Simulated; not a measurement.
**InAs: density, localisation and related maps**

The calculation's input:

```
crystal:
  lattice:
    - [0.0, 3.02915, 3.02915]
    - [3.02915, 0.0, 3.02915]
    - [3.02915, 3.02915, 0.0]
  atoms:
    - { symbol: In, position: [0.0, 0.0, 0.0] }
    - { symbol: As, position: [0.25, 0.25, 0.25] }
scf:
  occupations: { method: gaussian, width: 0.02 }
output:
  forces: true
  stress: true
  eigenvalues: true
  write_density: true
  write_potential: true
  elf: true
  volumetric_format: npy
hamiltonian:
  xc: lda
kpoints:
  mp_grid: { grid: [10, 10, 10] }
basis:
  ecutwfc: 480
relax:
  f_tol: 0.001
  max_steps: 50
```

Command:

```sh
dft run input.yaml --threads 4 --pin off --max-ram 9216MiB --backend cpu --events-out ev --progress --plain --runs-dir out
```

Below, planes, directions and counts refer to the conventional cell (a = 6.06 Å, b = 6.06 Å, c = 6.06 Å, α = 90.00°, β = 90.00°, γ = 90.00°).

Space group F-43m; a generated structure, not necessarily the stable one.

The calculation used DFT LDA, scalar-relativistic, plane waves, PAW.

The density is the valence pseudo-density of a PAW calculation; it isn't the true density close to the nuclei.

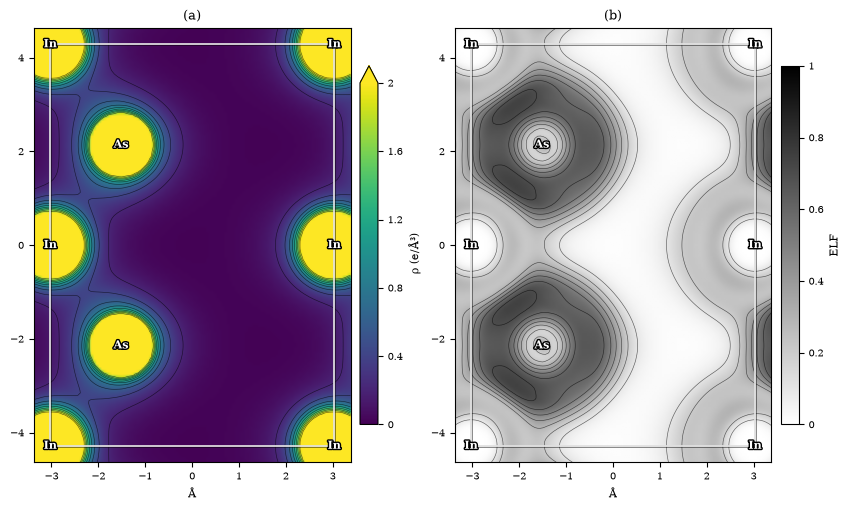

Figure 1. (a) valence electron density; (b) electron localisation function on the (011) plane of the conventional cell.

**Interpret the plot.**

The section cuts through In and As sites. In–As (2.62 Å): the density is about 0.41 e/Å³ at the midpoint; the ELF peaks at about 0.75 between the atoms. Between the atoms the lowest density in this plane is 0.01 e/Å³.

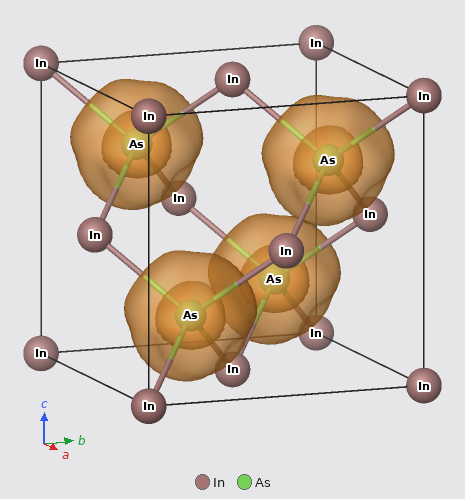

Figure 2. Isosurface of the ELF at 0.6 (orange), seen slightly off an axis. Core shells and regions of very low density are left out. Sticks mark near contacts.

**Where are the electrons localised?**

The ELF exceeds this value in four regions wrapped around As (the valence shell of each), counted in one cell of 8 atoms. Regions shared between cells count once.

**Metal or insulator at this level of theory?**

It is metallic or semimetallic at this level of theory: no gap opens.

Time and hardware: the LDA relaxation behind this (2 atoms in its input) took 3.7 s of wall time on 4 threads of Arm Neoverse N1, with a peak memory of 0.42 GiB. The host was shared, and the program was a development build.
